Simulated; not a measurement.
Ge$_{2}$H$_{5}$OBrF$_{2}$: several calculations on one system

### Relaxation

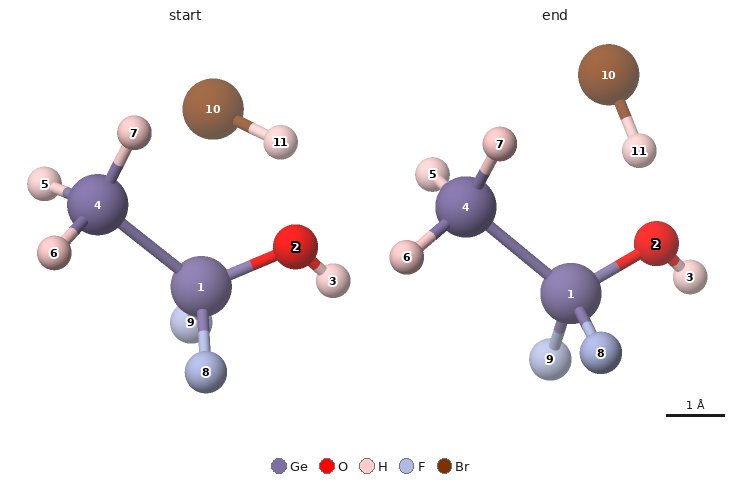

The structure of Ge2H5OBrF2 before (left) and after (right) a relaxation, at one scale.

Style: ball-and-stick. Shown from a free direction.

The run was meant to prepare an end point of a later path (reaction) calculation, from a guessed geometry; whether the relaxed structure still is that end point isn't judged here.

Level of theory: RKS PBE/def2-SVP.

Input file:
```yaml
crystal:
  periodic: [false, false, false]
  atoms:
    - { symbol: Ge, position_ang: [0.006955, 0.040054, -0.006722] }
    - { symbol: O, position_ang: [-0.12812, 0.180953, 1.763426] }
    - { symbol: H, position_ang: [-1.056333, 0.074145, 2.049624] }
    - { symbol: Ge, position_ang: [2.273923, 0.070913, -0.890425] }
    - { symbol: H, position_ang: [2.570458, -1.290851, -1.548793] }
    - { symbol: H, position_ang: [2.304023, 1.214226, -1.934307] }
    - { symbol: H, position_ang: [3.236676, 0.378991, 0.278004] }
    - { symbol: F, position_ang: [-0.914565, 1.402693, -0.629208] }
    - { symbol: F, position_ang: [-1.000082, -1.315316, -0.484951] }
    - { symbol: Br, position_ang: [1.781529, -2.645927, 1.617621] }
    - { symbol: H, position_ang: [1.046035, -1.574481, 2.383031] }
basis:
  gaussian: { orbitals: def2-SVP }
hamiltonian:
  xc: pbe
relax:
  f_tol: 0.03
  max_steps: 50
```

Command:
```bash
dft run input.yaml --threads 4 --pin off --max-ram 5120MiB --backend cpu --events-out ev --progress --plain --runs-dir out
```

> Describe what moved and what it gained.

The energy falls by 17.2 kJ/mol in 16 geometry steps. The largest force component goes from 0.75 to 0.029 eV/Å. Br10 moves most after the best rigid fit: 0.87 Å. By element the largest moves are Br 0.87 Å, F 0.83 Å, H 0.69 Å, O 0.57 Å, Ge 0.18 Å. Among the contacts that change: Br10–H11 1.508 → 1.475 Å, Ge1–O2 1.781 → 1.808 Å, Ge1–F8 1.759 → 1.753 Å, Ge4–H7 1.545 → 1.541 Å. Among the angles between lasting bonds that change: Ge4–Ge1–F8 110.5° → 113.6°, O2–Ge1–Ge4 115.5° → 113.2°, O2–Ge1–F9 106.8° → 104.6°. Among other motions, groups turn about Ge1–Ge4 by about 40°.

Limits of the set-up: the start holds two separate molecules, 2.2 Å apart at their closest, whose relative position is a soft coordinate and is computed without a dispersion correction.

### Relaxation

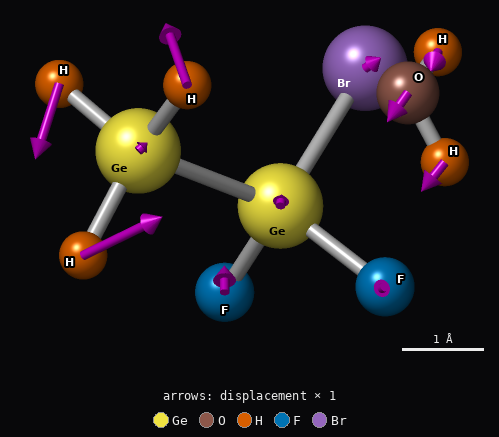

This is a relaxation of Ge2H5OBrF2. The starting structure is drawn; purple arrows show the displacements, at their true length. The two geometries are superimposed by the best rigid fit.

The picture is a ball-and-stick view, seen from a free direction.

The run was meant to prepare an end point of a later path (reaction) calculation, from a guessed geometry; whether the relaxed structure still is that end point isn't judged here.

Computed with RKS PBE/def2-SVP. Settings: no spin polarisation; force threshold 0.03 eV/Å; at most 50 steps.

Which element moves most?

Hydrogen: up to 1.31 Å, against 0.46 Å for oxygen.

What happened in the run?

After 19 accepted moves (20 points after the start) the energy has fallen by 0.109 eV. The largest force component goes from 0.59 to 0.0096 eV/Å. The line search rejected the trial step at point 1 of the run, counted from 0. The forces were under the threshold at step 7 (counted from 0), but the run went on from there. An H atom moves most after the best rigid fit: 1.31 Å. Largest moves by element: H 1.31 Å, O 0.46 Å, F 0.43 Å, Br 0.27 Å, Ge 0.20 Å. Among the contacts that change: Ge–O 2.965 → 2.809 Å, Br–Ge 2.384 → 2.336 Å, H–O 0.991 → 0.978 Å, F–Ge 1.766 → 1.774 Å. Among the angles between lasting bonds that change: Ge–Ge–F 108.6° → 111.9°, Ge–Ge–F 117.4° → 114.7°, Ge–Ge–H 105.0° → 107.4°. Among other motions, groups turn about Ge–Ge by about 55°.

### Path

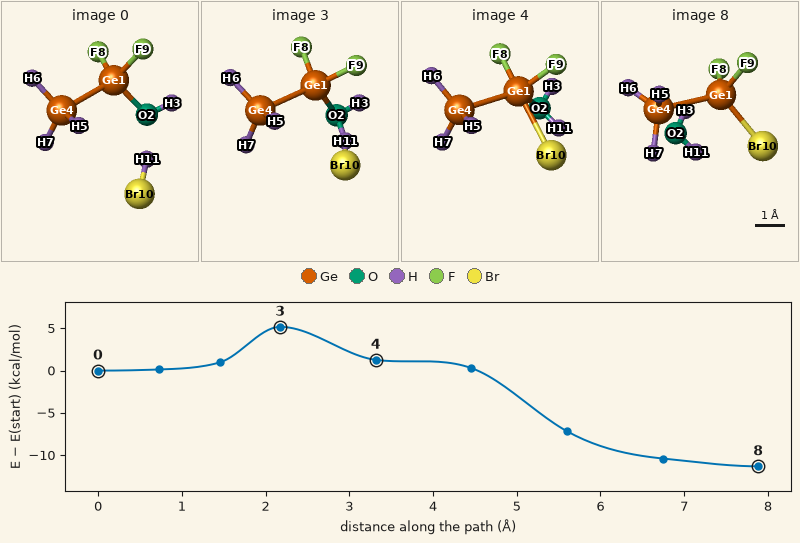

NEB run on Ge₂H₅OBrF₂. Images are numbered from 0 (start) to 8 (end). The picture is a ball-and-stick view, seen at a tilt.

The calculation used RKS PBE/def2-SVP. Set-up: 7 movable images; climbing image; force threshold 0.05 eV/Å; iteration limit 60; starting path through a guess of the saddle point.

Read off the barrier and say what moves.

Answer. Breaking: Br10–H11 (1.47 → 1.78 at the top → 2.89 Å), Ge1–O2 (1.81 → 1.93 at the top → 2.81 Å). Forming: Ge1–Br10 (4.15 → 3.07 at the top → 2.34 Å), O2–H11 (1.74 → 1.15 at the top → 0.98 Å). The highest point, image 3, lies 5.2 kcal/mol above the start and 16.5 kcal/mol above the end; the end is at −11.3 kcal/mol relative to the start. The band converged in 21 iterations. The largest component of the band force went from 5.6 to 0.042 eV/Å. The climbing image converged on the top of the path. Its vibrational analysis gives one imaginary mode (129i cm⁻¹), as a transition state must have.

The run took 6.5 min on 4 threads of Arm Neoverse V1 (shared host), peak memory 0.3 GiB.
